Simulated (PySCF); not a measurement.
# C₅H₁₃BSSi (SMILES B[C@]1([SiH3])CCCSC1): what the fields show

```xyz
21

B    -0.8210   -1.3094   -1.1942
C    -0.6222   -0.2438   -0.0843
Si   -2.4489    0.3517    0.1853
C     0.2125    0.9810   -0.4808
C     1.6783    0.6100   -0.7129
C     2.3400    0.1063    0.5582
S     1.5638   -1.4361    1.1315
C    -0.1345   -0.7786    1.2546
H    -1.0557   -2.4191   -0.9094
H    -0.7930   -0.9937   -2.3213
H    -3.2997   -0.7501    0.6309
H    -2.3879    1.3747    1.2350
H    -2.9772    0.9502   -1.0396
H    -0.1873    1.4188   -1.3977
H     0.1650    1.7464    0.3027
H     1.7357   -0.1676   -1.4787
H     2.2264    1.4870   -1.0703
H     3.3908   -0.1293    0.3954
H     2.2587    0.8402    1.3632
H    -0.7360   -1.6161    1.6038
H    -0.1167   -0.0054    2.0280
```

Geometry: GFN2-xTB.

Computed with PySCF, PBE0/pcSseg-1, SCF density, gas phase, non-relativistic.

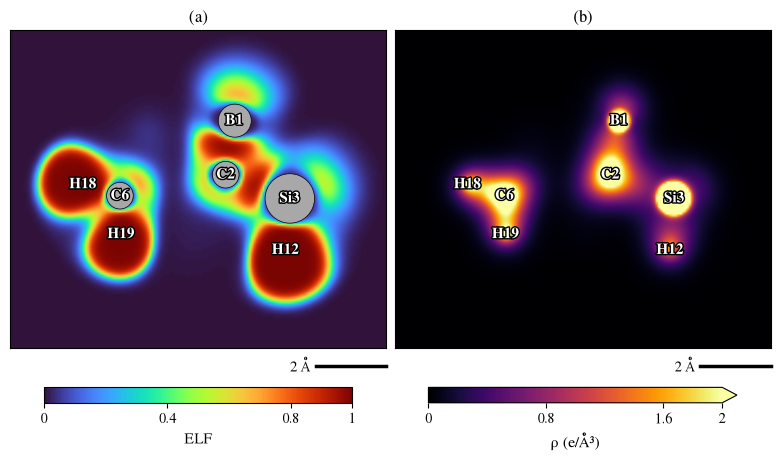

Figure 1. (a) ELF; (b) electron density on the plane of atoms H18, C6 and H19. Grey discs cover the atomic cores in the ELF map.

Read the bonding off the picture.

Answer. The section cuts through B, C, Si and H sites.
C–B (1.55 Å): the density is about 1.4 e/Å³ at the midpoint; the ELF peaks at about 0.95 between the atoms (a shared electron pair).
C–Si (1.94 Å): ρ is about 0.83 e/Å³ halfway; the ELF peaks at about 0.95 between the atoms; a covalent bond.
C–H (1.09 Å): ρ at the midpoint is about 2 e/Å³; the ELF climbs to about 1 towards the hydrogen, as it does in any bond to H: an ordinary covalent bond to hydrogen.
Si–H (1.47 Å): ρ at the midpoint is about 0.8 e/Å³; the ELF climbs to about 1 towards the hydrogen.

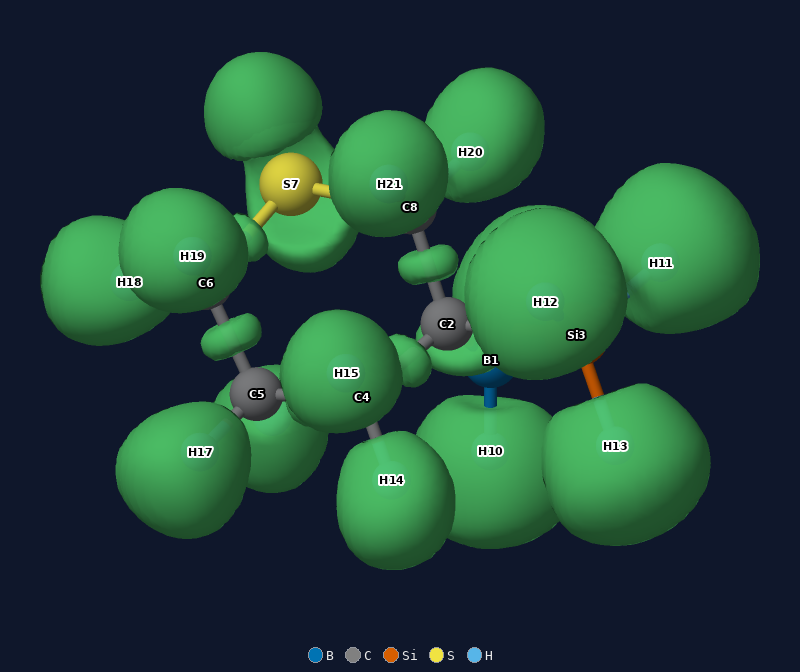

Figure 2. Isosurface of the electron localisation function at 0.85 (green), seen across its widest extent. Core shells and regions of very low density are left out.

Describe the localisation domains.

Answer. The ELF exceeds this value in one region between bonded B–C atoms (shared pairs), four regions between bonded C–C atoms (shared pairs), two regions between bonded C–S atoms (shared pairs), one region between bonded C–Si atoms (shared pairs), 13 regions around hydrogen nuclei and one region wrapped around S (its lone pairs, merged into a ring or cap).


C–C (1.52 Å): the ELF peaks at about 0.95 between the atoms: localised, covalent bonding.

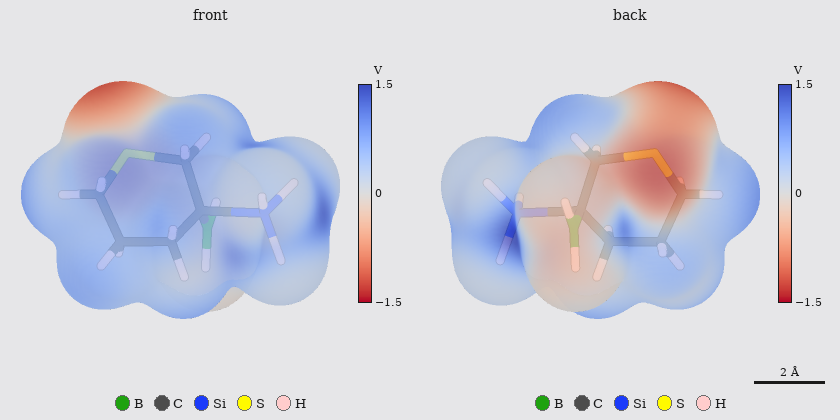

Figure 3. The electrostatic potential painted on the density surface at 0.002 e/bohr³, seen from the front and from behind; red is negative and blue positive.

Where is the surface potential most negative and most positive?

Answer. The most negative region (about −1.1 V) lies over S7, the most positive (about +1.4 V) over B1 and Si3.

What dipole moment does the calculation give?

Answer. Its dipole moment is 2.03 D.

Cost: the PBE0/pcSseg-1 NMR shielding run behind this (21 atoms in its input) needed 66 s on one thread of Arm Neoverse V1, with a peak memory of 0.96 GiB. The host was shared with other jobs.
